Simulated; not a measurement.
**Run report: Al32P32O (charge −1), single-point calculation (part 1 of 2)**

System: Al32P32O (defect cell, 65 atoms in the cell, total charge −1).
Method: DFT, HSE06, PAW, plane waves (unnamed code).

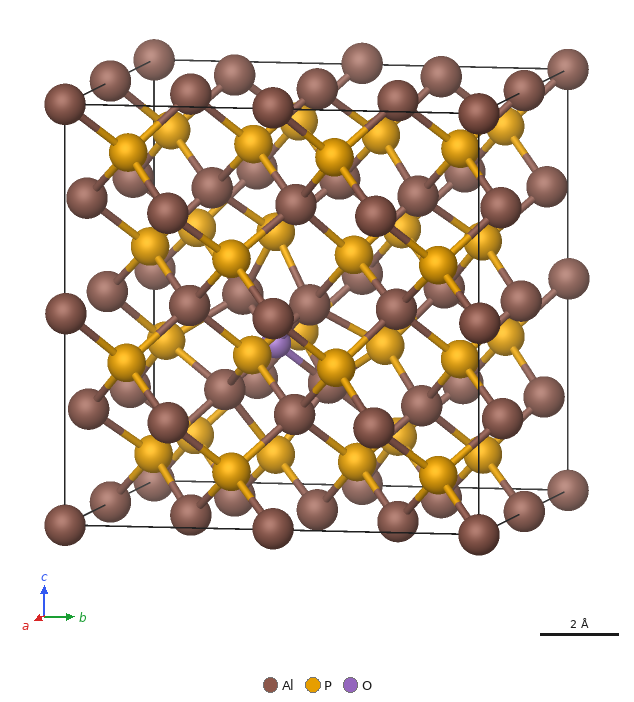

The structure as given in the input (ball-and-stick view of the cell of the calculation, seen slightly off an axis).

### Input file
```yaml
crystal:
  lattice:
    - [10.940000, 0.000000, 0.000000]
    - [0.000000, 10.940000, 0.000000]
    - [0.000000, 0.000000, 10.940000]
  atoms:
    - { symbol: Al, position: [0.999053, 0.000094, 0.999302] }
    - { symbol: Al, position: [0.002483, 0.002915, 0.502382] }
    - { symbol: Al, position: [0.002782, 0.503421, 0.002793] }
    - { symbol: Al, position: [0.994865, 0.502065, 0.501158] }
    - { symbol: Al, position: [0.501871, 0.002669, 0.002234] }
    - { symbol: Al, position: [0.501556, 0.995193, 0.501938] }
    - { symbol: Al, position: [0.501102, 0.502390, 0.994838] }
    - { symbol: Al, position: [0.478707, 0.479558, 0.478903], spin: 0.091 }
    - { symbol: Al, position: [0.247770, 0.248200, 0.995169] }
    - { symbol: Al, position: [0.271781, 0.272992, 0.477877], spin: 0.091 }
    - { symbol: Al, position: [0.247196, 0.747160, 0.002537] }
    - { symbol: Al, position: [0.247828, 0.754510, 0.501112] }
    - { symbol: Al, position: [0.746605, 0.249682, 0.002617] }
    - { symbol: Al, position: [0.753972, 0.248289, 0.501145] }
    - { symbol: Al, position: [0.750060, 0.750724, 0.998782] }
    - { symbol: Al, position: [0.745775, 0.746188, 0.502768] }
    - { symbol: Al, position: [0.247405, 0.995578, 0.247401] }
    - { symbol: Al, position: [0.247729, 0.002799, 0.746863] }
    - { symbol: Al, position: [0.270743, 0.479659, 0.271128], spin: 0.091 }
    - { symbol: Al, position: [0.247842, 0.501859, 0.753880] }
    - { symbol: Al, position: [0.746832, 0.002807, 0.248639] }
    - { symbol: Al, position: [0.750018, 0.999528, 0.750110] }
    - { symbol: Al, position: [0.753839, 0.501867, 0.247859] }
    - { symbol: Al, position: [0.745769, 0.503415, 0.745782] }
    - { symbol: Al, position: [0.995193, 0.248445, 0.248022] }
    - { symbol: Al, position: [0.002752, 0.249254, 0.746488] }
    - { symbol: Al, position: [0.002684, 0.747004, 0.247658] }
    - { symbol: Al, position: [0.998560, 0.750773, 0.750204] }
    - { symbol: Al, position: [0.476821, 0.273754, 0.272913], spin: 0.091 }
    - { symbol: Al, position: [0.500913, 0.248263, 0.754083] }
    - { symbol: Al, position: [0.500883, 0.754576, 0.247831] }
    - { symbol: Al, position: [0.502594, 0.746170, 0.745773] }
    - { symbol: P, position: [0.124343, 0.125175, 0.124499] }
    - { symbol: P, position: [0.132437, 0.132242, 0.617375] }
    - { symbol: P, position: [0.132925, 0.617288, 0.132657] }
    - { symbol: P, position: [0.124119, 0.625454, 0.624854] }
    - { symbol: P, position: [0.617848, 0.131779, 0.131747] }
    - { symbol: P, position: [0.624896, 0.124874, 0.625005] }
    - { symbol: P, position: [0.624803, 0.625501, 0.124252] }
    - { symbol: P, position: [0.615188, 0.615536, 0.615154] }
    - { symbol: P, position: [0.374944, 0.374892, 0.109937], spin: 0.091 }
    - { symbol: P, position: [0.374373, 0.374714, 0.638817], spin: 0.091 }
    - { symbol: P, position: [0.374514, 0.875102, 0.121429] }
    - { symbol: P, position: [0.374588, 0.874594, 0.627965] }
    - { symbol: P, position: [0.875062, 0.375514, 0.121766] }
    - { symbol: P, position: [0.874284, 0.375296, 0.627637] }
    - { symbol: P, position: [0.874753, 0.875040, 0.125033] }
    - { symbol: P, position: [0.874184, 0.874808, 0.623881] }
    - { symbol: P, position: [0.374833, 0.109801, 0.374618], spin: 0.091 }
    - { symbol: P, position: [0.374615, 0.121920, 0.874798] }
    - { symbol: P, position: [0.374486, 0.639143, 0.374477], spin: 0.091 }
    - { symbol: P, position: [0.374427, 0.628494, 0.874302] }
    - { symbol: P, position: [0.874981, 0.122061, 0.374876] }
    - { symbol: P, position: [0.874620, 0.125827, 0.874564] }
    - { symbol: P, position: [0.874332, 0.628356, 0.374564] }
    - { symbol: P, position: [0.874311, 0.624206, 0.874395] }
    - { symbol: P, position: [0.110293, 0.374996, 0.374850], spin: 0.091 }
    - { symbol: P, position: [0.121712, 0.375444, 0.874959] }
    - { symbol: P, position: [0.121512, 0.875179, 0.374678] }
    - { symbol: P, position: [0.124774, 0.875139, 0.874788] }
    - { symbol: P, position: [0.638852, 0.374626, 0.374266], spin: 0.091 }
    - { symbol: P, position: [0.627518, 0.375391, 0.874197] }
    - { symbol: P, position: [0.627704, 0.874545, 0.374824] }
    - { symbol: P, position: [0.623949, 0.874715, 0.874174] }
    - { symbol: O, position: [0.374088, 0.375411, 0.374513], spin: 0.091 }
  symmetry: { detect: false }
kpoints:
  mp_grid: { grid: [1, 1, 1], shift: [0.25, 0.25, 0.25] }
hamiltonian:
  xc: hse06
total_charge: -1
magnetization:
  spin_polarized: true
scf:
  occupations: { method: fermi_dirac, width: 0.01 }
output:
  forces: true
  eigenvalues: true
  populations: true
  charged_corrections: { epsilon: 9.8 }
  eigenstates: { kpoints: [[0.25, 0.25, 0.25]], e_range: [-6.0, 6.0], localisation: true }
```

Run on 8 threads of Arm Neoverse-V1, 16 GiB of memory available, shared host.

Launch command:
```bash
dft run in.yaml --threads 8 --pin off --max-ram 15200MiB --runs-dir r --events-out ev --progress --plain
```

### The program's output
```
Pseudopotentials: kind: paw
Functional definition: HSE06
  parameter a = 0.25
  parameter omega = 0.11/bohr
  exchange = pbe_x - a*pbe_x_sr(omega) + a*exact_x_sr(omega)
  correlation = pbe_c
Crystal: 65 atoms, lattice volume = 1309.339 Å³
Basis set: ecut = 420 eV, 25677 PW (Γ), exchange–correlation on 150×150×150 points (8 copies of the dense FFT grid, shifted against one another)
Bands: 198, of which v1, the nominal top of the filled ones, is band 132 counted from 1 (131 counted from 0)
Symmetry: 1 space group operations
k-points: 1
Non-local potential: Al, projectors of the file, l = 0: 2, l = 1: 2, l = 2: 1
Non-local potential: P, projectors of the file, l = 0: 2, l = 1: 2, l = 2: 2
Non-local potential: O, projectors of the file, l = 0: 2, l = 1: 2, l = 2: 1
PAW form: soft (Blöchl's): semilocal exchange-correlation on the pseudo side does not see the compensation charge
PAW frozen core: Al, regenerated for the run's functional, and the local potential with it (the file was generated under x = pbe(κ = 0.804, μ = 0.2195149727645171), c = pbe(β = 0.06672455060314922))
PAW frozen core: P, regenerated for the run's functional, and the local potential with it (the file was generated under x = pbe(κ = 0.804, μ = 0.2195149727645171), c = pbe(β = 0.06672455060314922))
PAW frozen core: O, regenerated for the run's functional, and the local potential with it (the file was generated under x = pbe(κ = 0.804, μ = 0.2195149727645171), c = pbe(β = 0.06672455060314922))
PAW one-centre angular grid: Al, 110 points (default); XC on 64 Gauss nodes
PAW one-centre angular grid: P, 110 points (default); XC on 64 Gauss nodes
PAW one-centre angular grid: O, 110 points (default); XC on 96 Gauss nodes
Initial density: superposition of atomic densities (chi_scale 0.1, normalization cell, long waves kept (reshape's long-wave potential 0.61 eV rms))
Starting moments: Σ|m| = 1.001 μB on 11 of 65 sites
Initial wavefunctions: pseudopotential atomic-orbital guess
Functional: x = pbe(κ = 0.804, μ = 0.2195149727645171), c = pbe(β = 0.06672455060314922), warm-up for x = pbe(κ = 0.804, μ = 0.2195149727645171) + 0.25 (exact − pbe) at short range (hse, ω = 0.20786987370883472 Å⁻¹), c = pbe(β = 0.06672455060314922); HSE06 as pw.x's `hse` composes it (authors' and Libxc's form: `xc: wpbeh`)
iter 1 solved again at ethr=3.37e-2 eV; its pass at ethr=1.00e-1 eV (dr2=8.85e1 eV) is discarded
SCF iter   1: F=—  HF=-41998.835127 eV  |F-HF|=—  |Δ(HF+E_count)|=         —  Δρ=3.14e-2 (↑2.73e-2 ↓3.14e-2)  dr2=8.86e1  dr2_m=2.03e-1  M=1.000 μB ∫|m|=1.033 μB  β_m=0.30  ethr=3.37e-2  ⟨swp⟩=2.5  Hψ=2315  notcnv=0
preconditioner: auto → none  [insulator: Δε(μ)=0.028 eV  Ē_g=8.754 eV  σ=0.010 eV  W_gap=0.60  n_scr=202 (ndim 8)  ℏωp=16.6 eV  f_vac=0.000  D(μ)=32.22/eV (n_scr^D=202)]
SCF iter   2: F=—  HF=-41989.107027 eV  |F-HF|=—  |Δ(HF+E_count)|=    9.73e0  Δρ=2.11e-2 (↑1.87e-2 ↓2.11e-2)  dr2=3.70e1  dr2_m=4.63e-2  M=0.272 μB ∫|m|=0.319 μB  β_m=0.30  ethr=3.37e-2  ⟨swp⟩=6.0  Hψ=1183  notcnv=0
preconditioner: auto → Kerker (q_TF=auto, 2.088 Å⁻¹)  [metal: Δε(μ)=0.010 eV  Ē_g=8.693 eV  σ=0.010 eV  W_gap=0.25  n_scr=202 (ndim 8)  ℏωp=16.6 eV  f_vac=0.000  D(μ)=53.27/eV (n_scr^D=460)]
spin=Collinear: Kerker preconditioning applied to the charge; magnetization (m = ρ↑ − ρ↓) channel mixes plain (no charge-response kernel on spin).
SCF iter   3: F=—  HF=-41984.317705 eV  |F-HF|=—  |Δ(HF+E_count)|=    4.79e0  Δρ=1.39e-2 (↑1.29e-2 ↓1.39e-2)  dr2=1.42e1  dr2_m=2.32e-2  M=0.419 μB ∫|m|=0.451 μB  β_m=0.30  ethr=1.41e-2  ⟨swp⟩=5.0  Hψ=847  notcnv=0
SCF iter   4: F=—  HF=-41983.017137 eV  |F-HF|=—  |Δ(HF+E_count)|=    1.30e0  Δρ=1.48e-2 (↑1.21e-2 ↓1.48e-2)  dr2=1.11e1  dr2_m=3.99e-2  M=0.990 μB ∫|m|=1.001 μB  β_m=0.30  ethr=5.38e-3  ⟨swp⟩=10.0  Hψ=1218  notcnv=0
SCF iter   5: F=—  HF=-41981.820152 eV  |F-HF|=—  |Δ(HF+E_count)|=    1.20e0  Δρ=3.14e-3 (↑2.69e-3 ↓3.14e-3)  dr2=1.48e0  dr2_m=2.35e-2  M=0.654 μB ∫|m|=0.678 μB  β_m=0.30  ethr=4.22e-3  ⟨swp⟩=6.0  Hψ=981  notcnv=0
SCF iter   6: F=—  HF=-41981.662204 eV  |F-HF|=—  |Δ(HF+E_count)|=   1.58e-1  Δρ=2.36e-3 (↑1.17e-3 ↓2.36e-3)  dr2=2.27e-1  dr2_m=1.42e-2  M=0.766 μB ∫|m|=0.788 μB  β_m=0.30  ethr=5.63e-4  ⟨swp⟩=7.0  Hψ=1006  notcnv=0
SCF iter   7: F=—  HF=-41981.680651 eV  |F-HF|=—  |Δ(HF+E_count)|=   1.84e-2  Δρ=1.91e-3 (↑9.16e-4 ↓1.91e-3)  dr2=1.42e-1  dr2_m=8.62e-3  M=0.884 μB ∫|m|=0.905 μB  β_m=0.30  ethr=8.64e-5  ⟨swp⟩=5.5  Hψ=885  notcnv=0
iter 8 solved again at ethr=4.41e-6 eV; its pass at ethr=5.41e-5 eV (dr2=1.16e-2 eV) is discarded
SCF iter   8: F=—  HF=-41981.683824 eV  |F-HF|=—  |Δ(HF+E_count)|=   3.17e-3  Δρ=7.70e-4 (↑6.62e-4 ↓7.70e-4)  dr2=1.16e-2  dr2_m=4.88e-3  M=0.937 μB ∫|m|=0.961 μB  β_m=0.30  ethr=4.41e-6  ⟨swp⟩=3.0  Hψ=1993  notcnv=0
SCF iter   9: F=—  HF=-41981.685717 eV  |F-HF|=—  |Δ(HF+E_count)|=   1.89e-3  Δρ=5.74e-4 (↑5.36e-4 ↓5.74e-4)  dr2=4.10e-3  dr2_m=3.20e-3  M=0.966 μB ∫|m|=0.995 μB  β_m=0.30  ethr=4.41e-6  ⟨swp⟩=7.0  Hψ=1014  notcnv=0
SCF iter  10: F=—  HF=-41981.687603 eV  |F-HF|=—  |Δ(HF+E_count)|=   1.89e-3  Δρ=4.96e-4 (↑3.43e-4 ↓4.96e-4)  dr2=3.09e-3  dr2_m=1.96e-3  M=0.978 μB ∫|m|=1.013 μB  β_m=0.30  ethr=1.56e-6  ⟨swp⟩=3.5  Hψ=846  notcnv=0
SCF iter  11: F=—  HF=-41981.688524 eV  |F-HF|=—  |Δ(HF+E_count)|=   9.21e-4  Δρ=3.85e-4 (↑2.39e-4 ↓3.85e-4)  dr2=1.53e-3  dr2_m=1.08e-3  M=0.984 μB ∫|m|=1.022 μB  β_m=0.30  ethr=1.18e-6  ⟨swp⟩=3.0  Hψ=691  notcnv=0
Mixer restart at iter 11: flushing history
spin-set hold released at iteration 11 (site moments contracting): the magnetisation degrees of freedom join the quasi-Newton model from the next iteration; the mixer history was flushed
SCF iter  12: F=—  HF=-41981.688983 eV  |F-HF|=—  |Δ(HF+E_count)|=   4.59e-4  Δρ=2.83e-4 (↑2.02e-4 ↓2.83e-4)  dr2=1.07e-3  dr2_m=6.88e-4  M=0.988 μB ∫|m|=1.030 μB  β_m=0.65  ethr=5.83e-7  ⟨swp⟩=3.0  Hψ=677  notcnv=0
SCF iter  13: F=—  HF=-41981.689812 eV  |F-HF|=—  |Δ(HF+E_count)|=   8.29e-4  Δρ=9.04e-5 (↑4.82e-5 ↓9.04e-5)  dr2=5.43e-4  dr2_m=4.49e-5  M=0.993 μB ∫|m|=1.051 μB  β_m=0.75  ethr=4.07e-7  ⟨swp⟩=4.5  Hψ=885  notcnv=0
SCF iter  14: F=—  HF=-41981.689813 eV  |F-HF|=—  |Δ(HF+E_count)|=   8.97e-7  Δρ=3.54e-5 (↑2.53e-5 ↓3.54e-5)  dr2=1.26e-4  dr2_m=3.71e-6  M=0.994 μB ∫|m|=1.059 μB  β_m=0.78  ethr=2.06e-7  ⟨swp⟩=5.5  Hψ=837  notcnv=0
SCF iter  15: F=—  HF=-41981.689809 eV  |F-HF|=—  |Δ(HF+E_count)|=   3.85e-6  Δρ=1.33e-5 (↑9.45e-6 ↓1.33e-5)  dr2=4.25e-5  dr2_m=2.80e-7  M=0.994 μB ∫|m|=1.058 μB  β_m=0.89  ethr=4.79e-8  ⟨swp⟩=3.5  Hψ=700  notcnv=0
SCF iter  16: F=—  HF=-41981.689806 eV  |F-HF|=—  |Δ(HF+E_count)|=   2.76e-6  Δρ=9.21e-6 (↑4.63e-6 ↓9.21e-6)  dr2=5.20e-6  dr2_m=3.88e-7  M=0.994 μB ∫|m|=1.058 μB  β_m=0.95  ethr=1.61e-8  ⟨swp⟩=3.5  Hψ=712  notcnv=0
SCF iter  17: F=—  HF=-41981.689807 eV  |F-HF|=—  |Δ(HF+E_count)|=   5.88e-7  Δρ=2.80e-6 (↑1.89e-6 ↓2.80e-6)  dr2=8.01e-7  dr2_m=1.40e-8  M=0.994 μB ∫|m|=1.058 μB  β_m=0.97  ethr=1.98e-9  ⟨swp⟩=4.0  Hψ=846  notcnv=0
SCF iter  18: F=—  HF=-41981.689807 eV  |F-HF|=—  |Δ(HF+E_count)|=   5.80e-8  Δρ=1.20e-6 (↑7.05e-7 ↓1.20e-6)  dr2=1.50e-7  dr2_m=4.80e-9  M=0.994 μB ∫|m|=1.058 μB  β_m=0.97  ethr=3.05e-10  ⟨swp⟩=3.5  Hψ=719  notcnv=0
Initial density: handed on by an earlier stage of this run
Starting moments: Σ|m| = 1.001 μB on 11 of 65 sites; this step starts from the density that it was given
Initial wavefunctions: those handed on with the density
Functional: x = pbe(κ = 0.804, μ = 0.2195149727645171) + 0.25 (exact − pbe) at short range (hse, ω = 0.20786987370883472 Å⁻¹), c = pbe(β = 0.06672455060314922); HSE06 as pw.x's `hse` composes it (authors' and Libxc's form: `xc: wpbeh`)
Exchange kernel: α = 0.2500, screened, ω = 0.2079 Å⁻¹, Wigner–Seitz truncation, v(0) = 945.9289 eV·Å³, q-mesh 1×1×1, nearest image of the exchange supercell L = 10.94 Å, pair-density grid 54×54×54, without the augmentation charges, whose exchange is taken in its separable form (sized by the pseudopotential files, 75×75×75 at the most)
Frozen-core exchange: fock
preconditioner: auto → none  [insulator: Δε(μ)=0.175 eV  Ē_g=9.811 eV  σ=0.010 eV  W_gap=1.00  n_scr=202 (ndim 8)  ℏωp=16.6 eV  f_vac=0.000  D(μ)=0.03/eV (n_scr^D=0)]
Mixer restart at iter 11: flushing history
SCF iter  12: F=—  HF=-42013.546331 eV  |F-HF|=—  |Δ(HF+E_count)|=   5.89e-4  Δρ=9.48e-5 (↑2.58e-5 ↓9.48e-5)  dr2=2.98e-4  dr2_m=4.08e-5  M=1.000 μB ∫|m|=1.197 μB  β_m=0.47  ethr=4.31e-9  ⟨swp⟩=5.0  Hψ=1269  notcnv=0
SCF iter  13: F=—  HF=-42013.546454 eV  |F-HF|=—  |Δ(HF+E_count)|=   1.23e-4  Δρ=6.19e-5 (↑4.17e-5 ↓6.19e-5)  dr2=1.20e-4  dr2_m=2.43e-5  M=1.000 μB ∫|m|=1.198 μB  β_m=0.47  ethr=4.31e-9  ⟨swp⟩=5.0  Hψ=1304  notcnv=0
SCF iter  14: F=—  HF=-42013.546494 eV  |F-HF|=—  |Δ(HF+E_count)|=   3.93e-5  Δρ=5.80e-5 (↑2.66e-5 ↓5.80e-5)  dr2=1.09e-4  dr2_m=1.93e-5  M=1.000 μB ∫|m|=1.198 μB  β_m=0.47  ethr=4.31e-9  ⟨swp⟩=5.0  Hψ=1073  notcnv=0
SCF iter  15: F=-42013.546504 eV  HF=-42013.546504 eV  |F-HF|=2.17e-8  |Δ(HF+E_count)|=   1.04e-5  Δρ=1.95e-5 (↑1.81e-5 ↓1.95e-5)  dr2=5.61e-6  dr2_m=3.80e-6  M=1.000 μB ∫|m|=1.198 μB  ethr=4.31e-9  ⟨swp⟩=5.0  Hψ=1108  notcnv=0
SCF 2 stopped early in 15 iterations: F = -42013.546504 eV  dr2 = 5.61e-6
  Residual-converged pass: ⟨swp⟩=3.0  Hψ=852  notcnv=0  max |occ|·‖R‖ = 5.3e-6 eV (tolerance 6.7e-6 eV)  dr2=5.63e-6  dr2_m=3.80e-6  dr2_onsite=4.11e-7  max |Δocc| = 4.0e-12
  greatest PAW one-centre occupation: 0.869 electrons in one spin orbital (limit 2), on the O atom at site 64 (counted from 0), in its partial waves of l = 0
hybrid outer 1: dexx = +1.201e-1 eV, tail = 3.08e-5 eV
```
